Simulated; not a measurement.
# V(100) with 4 thermally displaced layers, 2x2: scattering by thermal displacements

How much do lattice vibrations at 80 K scatter the electrons of V? Layers with random displacements are laid between perfect leads, and the resistance is followed against their length.

Method: plane-wave DFT, PBE, PAW files; ballistic transport by layer matching (Landauer), zero bias; PAW set soft_1.

## Step 1: The structure

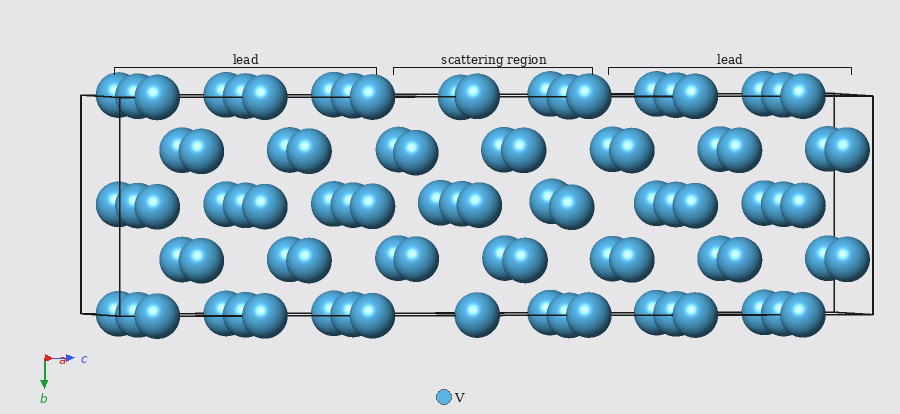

The cell as given, from the side, with the c axis across the page (vanadium blue). Some periodic images of atoms are drawn too.

The cell holds 56 atoms: 56 V. Cell: a = 6.052 Å, b = 6.052 Å, c = 21.182 Å, α = 90.0°, β = 90.0°, γ = 90.0°. It derives from V. Regions: lead, 40 atoms (40 V); scattering region, 16 atoms (16 V). The structure is stacked along c, and the current runs across the ab planes.

## Step 2: With 4 displaced layers

Each atom of 4 layers is moved at random, by amounts drawn from a normal law 0.0491 Å wide in each direction from the Debye model (380 K) at 80 K. The layers about the cell's end stay perfect and serve as the lead. Disorder leaves little or no symmetry, which makes such runs dear. Energies from -0.05 to 0.05 eV in steps of 0.05 eV are too few for the program's thermal sum, so it prints no conductance; for a metal the transmission near the Fermi level serves, at a fraction of the cost.

File input.yaml:

```yaml
crystal:
  lattice:
    - [6.052, 0.0, 0.0]
    - [0.0, 6.052, 0.0]
    - [0.0, 0.0, 21.182]
  atoms:
    - { symbol: V, position: [0.0, 0.0, 0.0357142857] }
    - { symbol: V, position: [0.0, 0.5, 0.0357142857] }
    - { symbol: V, position: [0.5, 0.0, 0.0357142857] }
    - { symbol: V, position: [0.5, 0.5, 0.0357142857] }
    - { symbol: V, position: [0.25, 0.25, 0.1071428571] }
    - { symbol: V, position: [0.25, 0.75, 0.1071428571] }
    - { symbol: V, position: [0.75, 0.25, 0.1071428571] }
    - { symbol: V, position: [0.75, 0.75, 0.1071428571] }
    - { symbol: V, position: [0.0, 0.0, 0.1785714286] }
    - { symbol: V, position: [0.0, 0.5, 0.1785714286] }
    - { symbol: V, position: [0.5, 0.0, 0.1785714286] }
    - { symbol: V, position: [0.5, 0.5, 0.1785714286] }
    - { symbol: V, position: [0.25, 0.25, 0.25] }
    - { symbol: V, position: [0.25, 0.75, 0.25] }
    - { symbol: V, position: [0.75, 0.25, 0.25] }
    - { symbol: V, position: [0.75, 0.75, 0.25] }
    - { symbol: V, position: [0.0, 0.0, 0.3214285714] }
    - { symbol: V, position: [0.0, 0.5, 0.3214285714] }
    - { symbol: V, position: [0.5, 0.0, 0.3214285714] }
    - { symbol: V, position: [0.5, 0.5, 0.3214285714] }
    - { symbol: V, position: [0.2510200648, 0.2489282169, 0.3943416652] }
    - { symbol: V, position: [0.2508510676, 0.7456540482, 0.393695333] }
    - { symbol: V, position: [0.7605795135, 0.2576837849, 0.3912258597] }
    - { symbol: V, position: [0.7397334792, 0.7449432973, 0.3929529379] }
    - { symbol: V, position: [0.981136738, 0.9982249162, 0.4613976487] }
    - { symbol: V, position: [0.9940590245, 0.4955843596, 0.4635525194] }
    - { symbol: V, position: [0.5033396094, 0.0084580398, 0.4639877664] }
    - { symbol: V, position: [0.511086287, 0.4946031934, 0.465100527] }
    - { symbol: V, position: [0.2573299652, 0.2507627334, 0.5339908282] }
    - { symbol: V, position: [0.2425219281, 0.7462864138, 0.5362247058] }
    - { symbol: V, position: [0.7418088429, 0.2483029327, 0.5353451965] }
    - { symbol: V, position: [0.7543879471, 0.751741556, 0.5365380522] }
    - { symbol: V, position: [0.9946954077, 0.9989484286, 0.60896014] }
    - { symbol: V, position: [0.0121163914, 0.4897850457, 0.6106521859] }
    - { symbol: V, position: [0.5109192536, 0.0063388759, 0.6077558746] }
    - { symbol: V, position: [0.4974531054, 0.511829102, 0.6116868051] }
    - { symbol: V, position: [0.25, 0.25, 0.6785714286] }
    - { symbol: V, position: [0.25, 0.75, 0.6785714286] }
    - { symbol: V, position: [0.75, 0.25, 0.6785714286] }
    - { symbol: V, position: [0.75, 0.75, 0.6785714286] }
    - { symbol: V, position: [0.0, 0.0, 0.75] }
    - { symbol: V, position: [0.0, 0.5, 0.75] }
    - { symbol: V, position: [0.5, 0.0, 0.75] }
    - { symbol: V, position: [0.5, 0.5, 0.75] }
    - { symbol: V, position: [0.25, 0.25, 0.8214285714] }
    - { symbol: V, position: [0.25, 0.75, 0.8214285714] }
    - { symbol: V, position: [0.75, 0.25, 0.8214285714] }
    - { symbol: V, position: [0.75, 0.75, 0.8214285714] }
    - { symbol: V, position: [0.0, 0.0, 0.8928571429] }
    - { symbol: V, position: [0.0, 0.5, 0.8928571429] }
    - { symbol: V, position: [0.5, 0.0, 0.8928571429] }
    - { symbol: V, position: [0.5, 0.5, 0.8928571429] }
    - { symbol: V, position: [0.25, 0.25, 0.9642857143] }
    - { symbol: V, position: [0.25, 0.75, 0.9642857143] }
    - { symbol: V, position: [0.75, 0.25, 0.9642857143] }
    - { symbol: V, position: [0.75, 0.75, 0.9642857143] }
kpoints:
  mp_grid: { grid: [4, 4, 1] }
hamiltonian:
  xc: pbe
  pseudopotentials: { kind: paw, paw: { folder: soft_1 } }
scf:
  occupations: { method: fermi_dirac, width: 0.1 }
output:
  transmission: { leads: [[0, 4]], kmesh: [8, 8], e_range: [-0.05, 0.05], de: 0.05 }
  write_potential: true
  write_density: true
  volumetric_format: npy
  elf: true
```

Run with:

```
dft run input.yaml --threads 4 --pin off --max-ram 15360MiB --backend cpu --events-out ev --progress --plain --runs-dir out
```

Numbers of over 12 decimals in the logs are rounded to 6 here.

The log of the run:

```text
Engine: dft, aarch64-unknown-linux-gnu
Pseudopotentials: kind: paw
Pseudopotential: V, paw, valence charge 13, recommended cutoff 420 eV (normal), soft_1/V.paw
Functional definition: PBE
  parameter kappa = 0.804
  parameter beta = 0.066725
  exchange = pbe_x(kappa = kappa, mu = beta*pi^2/3)
  correlation = pbe_c(beta = beta)
Crystal: 56 atoms, lattice volume = 775.827 Å³
Basis set: ecut = 420 eV, 15155 PW (Γ)
Bands: 437, of which v1, the nominal top of the filled ones, is band 364 counted from 1 (363 counted from 0)
Symmetry: 1 space group operations
Space group: P1 (ITA 1), of the structure as read, at distance tolerance 9.2e-5 Å
k-points: 10 of 16 (time reversal used)
Non-local potential: V, projectors of the file, l = 0: 3, l = 1: 2, l = 2: 3, l = 3: 1
PAW form: soft (Blöchl's): semilocal exchange-correlation on the pseudo side does not see the compensation charge
PAW one-centre angular grid: V, 590 points (default); XC on 64 Gauss nodes
Initial density: superposition of atomic densities (chi_scale 0.1, normalization cell)
Initial wavefunctions: pseudopotential atomic-orbital guess
Functional: x = pbe(κ = 0.804, μ = 0.219515), c = pbe(β = 0.066725)
SCF iter   1: F=—  HF=-163110.489281 eV  |F-HF|=—  |Δ(HF+E_count)|=         —  Δρ=8.22e-2  dr2=5.66e1  ethr=3.10e-3  ⟨swp⟩=6.2  Hψ=15831  notcnv=0
preconditioner: auto → Kerker (q_TF=auto, 2.700 Å⁻¹)  [metal: Δε(μ)=0.007 eV  Ē_g=3.251 eV  σ=0.100 eV  W_gap=0.02  n_scr=262 (ndim 8)  ℏωp=22.3 eV  f_vac=0.000  D(μ)=90.35/eV (n_scr^D=1258)]
SCF iter   2: F=—  HF=-163096.953543 eV  |F-HF|=—  |Δ(HF+E_count)|=    1.35e1  Δρ=2.97e-2  dr2=7.37e0  ethr=3.10e-3  ⟨swp⟩=3.5  Hψ=9401  notcnv=0
SCF iter   3: F=—  HF=-163096.050026 eV  |F-HF|=—  |Δ(HF+E_count)|=   9.04e-1  Δρ=9.36e-3  dr2=3.48e-1  ethr=1.01e-3  ⟨swp⟩=2.2  Hψ=6413  notcnv=0
SCF iter   4: F=—  HF=-163096.163669 eV  |F-HF|=—  |Δ(HF+E_count)|=   1.14e-1  Δρ=1.58e-3  dr2=1.25e-2  ethr=4.78e-5  ⟨swp⟩=2.3  Hψ=7095  notcnv=0
SCF iter   5: F=—  HF=-163096.163327 eV  |F-HF|=—  |Δ(HF+E_count)|=   3.42e-4  Δρ=2.89e-4  dr2=4.83e-4  ethr=1.72e-6  ⟨swp⟩=2.0  Hψ=5400  notcnv=0
SCF iter   6: F=—  HF=-163096.163510 eV  |F-HF|=—  |Δ(HF+E_count)|=   1.83e-4  Δρ=1.06e-4  dr2=1.08e-4  ethr=6.64e-8  ⟨swp⟩=2.0  Hψ=8098  notcnv=0
SCF iter   7: F=—  HF=-163096.163450 eV  |F-HF|=—  |Δ(HF+E_count)|=   6.01e-5  Δρ=5.05e-5  dr2=2.48e-5  ethr=1.49e-8  ⟨swp⟩=2.0  Hψ=5244  notcnv=0
SCF iter   8: F=—  HF=-163096.163619 eV  |F-HF|=—  |Δ(HF+E_count)|=   1.69e-4  Δρ=9.42e-6  dr2=9.38e-7  ethr=3.41e-9  ⟨swp⟩=2.0  Hψ=5663  notcnv=0
SCF iter   9: F=-163096.163619 eV  HF=-163096.163619 eV  |F-HF|=4.94e-8  |Δ(HF+E_count)|=   9.49e-8  Δρ=2.35e-6  dr2=5.60e-8  ethr=1.37e-11  ⟨swp⟩=11.4  Hψ=11751  notcnv=0
SCF 1 converged in 9 iterations: F = -163096.163619 eV  dr2 = 5.60e-8
  greatest PAW one-centre occupation: 1.000 electrons in one spin orbital (limit 2), on the V atom at site 43 (counted from 0), in its partial waves of l = 0
transmission: 96 of 918 steps passed
transmission: 186 of 918 steps passed
[...]
transmission: 918 of 918 steps passed
SCF converged after 9 iterations
Free energy (F): -163096.163619 eV
Harris-Foulkes:  -163096.163619 eV  (|F-HF|=4.94e-8)
Internal energy: -163092.867108 eV  (E = F + TS)
E sigma→0 (E₀):  -163094.515364 eV
Entropy (-TS):   -3.296511 eV (-58.866 meV/atom)
Fermi energy:    16.049534 eV
--- Per-component energies (eV) ---
  E_band       = -8458.783919
  E_kinetic    = 16523.147303
  E_local      = -56082.330089  (includes V_loc(G=0)·N_el)
  E_nonlocal   = 4551.087669
  E_hartree    = 23271.193275
  E_xc         = -6436.481691
  E_vxc        = -8142.170636  (∫ρ·V_xc dr)
  E_paw        = -63006.311799  (= ΣΔE_a)
  E_vpaw       = -11850.943318  (= ΣTr[D̂ρ^β])
  E_aug_tail   = 0.055047  (compensation charges beyond the density's cutoff)
  E_ewald      = -81913.226824
  E_smearing   = -3.296511  (= −TS)
  E_closure    = 0.000000  (closes the sum)
  Σ components = -163096.163619   (vs F -163096.163619, Δ=0.00e0)
--- Band table (eV; the first three rows and the last of 10) ---
  k-point 0: bands = [... 360 lower, 16.4269, 16.4360, 16.4384, 16.4415, 16.4456, 16.4491, 16.5640, 16.5843, ... 69 higher]
  k-point 1: bands = [... 360 lower, 16.2921, 16.2992, 16.3044, 16.3124, 16.3166, 16.3263, 16.3476, 16.3531, ... 69 higher]
  k-point 2: bands = [... 360 lower, 15.9489, 15.9550, 15.9573, 15.9619, 15.9649, 15.9734, 15.9751, 15.9777, ... 69 higher]
  k-point 9: bands = [... 360 lower, 15.5671, 15.5731, 15.5830, 15.5995, 15.6161, 15.6356, 15.6394, 15.6451, ... 69 higher]
--- Transmission ---
  basis      : 325 plane waves across, 27 finite elements along
  points     : 34, standing for a mesh of 8 x 8
  energies   : 3 from -0.050000 to 0.050000 eV about the Fermi level, 0.050000 eV apart; the leads are filled to 0.000000 eV, and channels, transmission and decay are at 0.000000 eV
  crystal 0  : V4, at the sites [0, 4], period 1.5130 Å, over 15.13 Å; its Hamiltonian steps by up to 1.5 meV
    offset         : up to 0.0000 Å between an atom of the period and one for which it stands
    channels       : 1.004688e1 a spin
    conductance    : none, the energies end too early or step too widely for 300 K: set another output.transmission.e_range or a lower de, or, where they end at an eighth of basis.ecutwfc, a higher one
  junction   : crystal 0 to crystal 0, 0.70 to 20.37 Å
    transmission   : 8.528694e0 a spin
    conductance    : none, the energies end too early or step too widely for 300 K: set another output.transmission.e_range or a lower de, or, where they end at an eighth of basis.ecutwfc, a higher one
```

The job ended after 16 min (4 threads of Arm Neoverse V1, shared host; peak memory 6.7 GiB; 53 min of CPU time).

This run has no spin polarisation, although V can carry a moment.

This step gave:

```
free energy                                    : -163096.1636 eV
energy at zero smearing                        : -163094.5154 eV
Fermi energy                                   : 16.05 eV
cell area                                      : 36.63 Å²
transmission per spin nearest the Fermi level  : 8.529
open channels per spin nearest the Fermi level : 10.05
step of the lead's potential                   : 1.5 meV
```

Per spin. The transmission, zone mean by energy, zero at the Fermi level:

| energy (eV) | transmission, zone mean |
| --- | --- |
| -0.0500 | 8.72 |
| 0.0000 | 8.53 |
| 0.0500 | 8.13 |

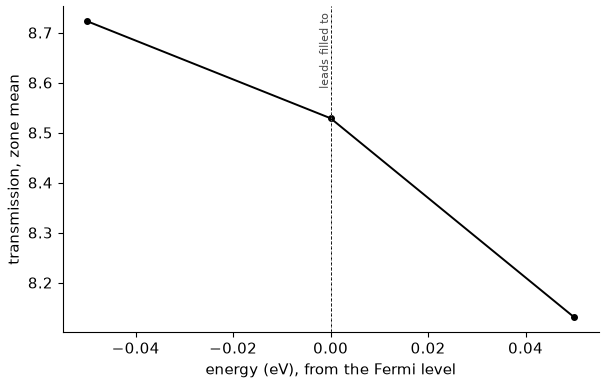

Transmission, zone mean, plotted against energy.

Per spin. Table of open channels, zone mean, lead by energy, zero at the Fermi level:

| energy (eV) | open channels, zone mean, lead |
| --- | --- |
| -0.0500 | 10.5 |
| 0.0000 | 10.0 |
| 0.0500 | 9.42 |

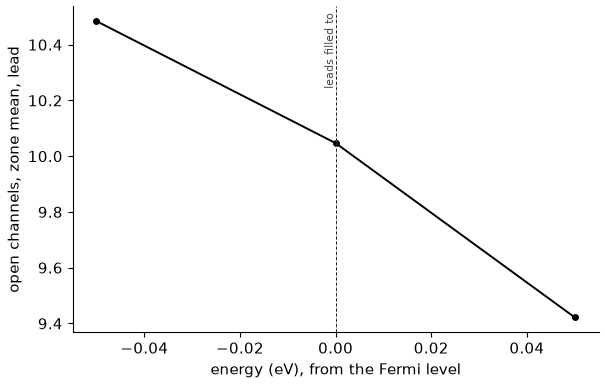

Open channels, zone mean, lead, plotted against energy.

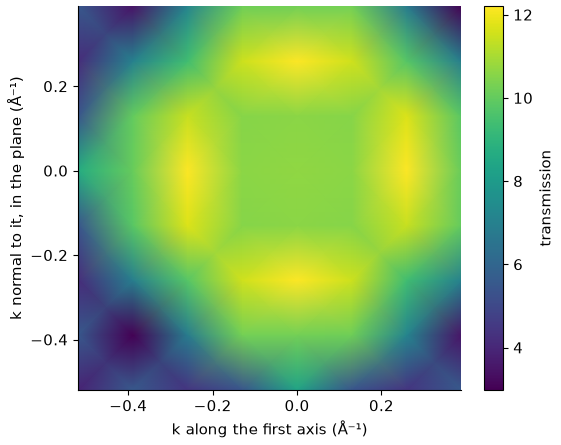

Transmission over k1 and k2. At 0.0000 eV from the Fermi level.

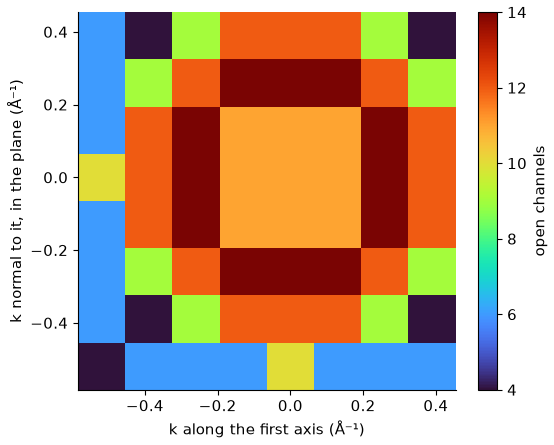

Open channels over k1 and k2. At 0.0000 eV from the Fermi level.

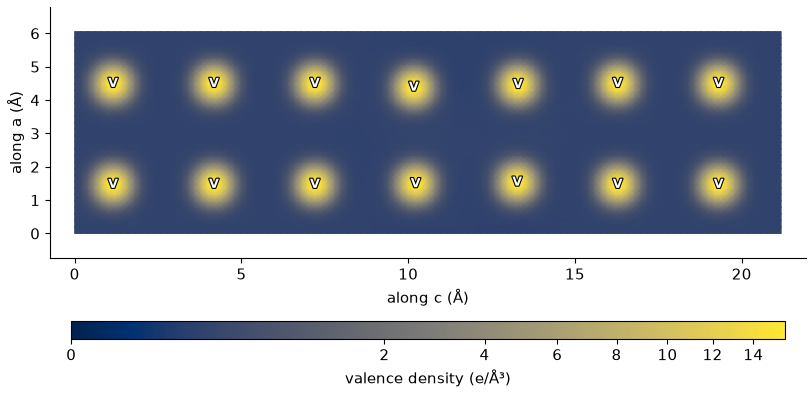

Valence density in the ca plane at fractional y = 0.000, with atoms of V within 0.2 Å of it. It is the smooth field of the valence electrons, not physical close to the nuclei. The map starts off the cell's origin, so that atoms lie inside it. The colour scale is stretched toward low values.

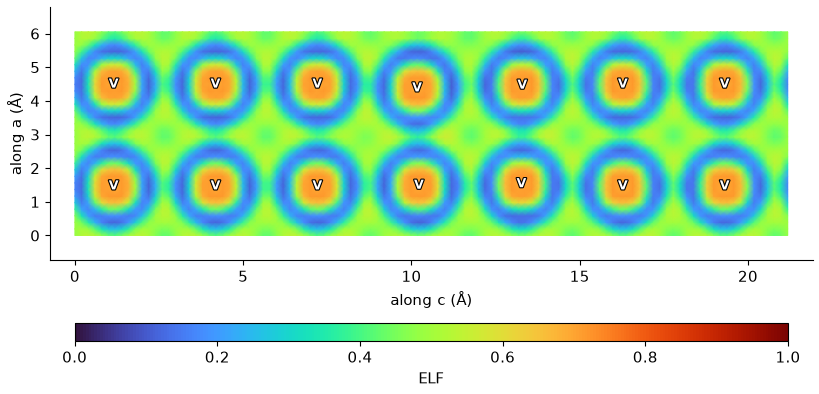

ELF in the ca plane at fractional y = 0.000, with atoms of V within 0.2 Å of it. It is the smooth field of the valence electrons, not physical close to the nuclei. The map starts off the cell's origin, so that atoms lie inside it.

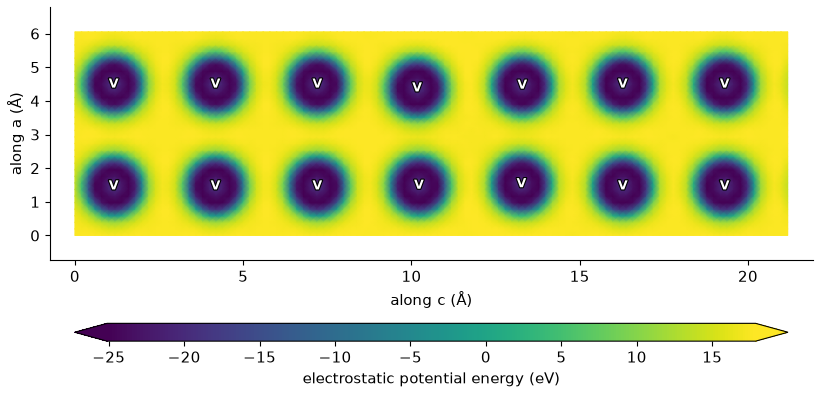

Electrostatic potential energy in the ca plane at fractional y = 0.000, with atoms of V within 0.2 Å of it. With pseudopotentials it is smooth inside the atoms' cores, unlike the true potential. The map starts off the cell's origin, so that atoms lie inside it.

Over the solved energies the transmission per spin lies between 8.13 and 8.72, out of 9.98 channels of the lead on average (up to 10.5).

(Part 1 of 3 ends here.)

[Logs are printed without paths, hosts, clocks, repeated set-up lines and the standing remarks that a program may print on its own settings, such as how far it seeks lower states.]

[Hosts, paths, dates, database ids (printed as entryN), source tags and the programs' standing remarks are cut or masked in the printed files.]
